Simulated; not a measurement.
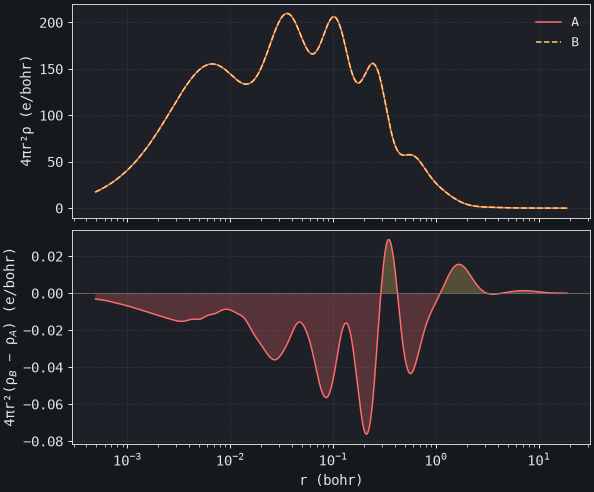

The neutral lawrencium atom in [Rn] 5f14 7s2 7p1 (high spin) was computed by two methods: Slater X-alpha with alpha = 0.657; Slater X-alpha with alpha = 0.667. Both runs are scalar-relativistic, spin-polarised and spherical. Computed with the in-house radial solver.

The plot shows both radial densities and the radial density of run B less that of run A; on the logarithmic r axis, areas aren't charges.

A is Slater X-alpha with alpha = 0.667 and B is Slater X-alpha with alpha = 0.657.

Question: Where does the charge move between the methods?

Answer: B holds 0.026 electrons more than A where the difference is positive (most at r = 0.35 bohr) and as many fewer where it is negative (most at r = 0.21 bohr), out of 103 electrons.

Two timed runs behind this needed 0.47 s of wall time each, on one thread (processor not recorded).
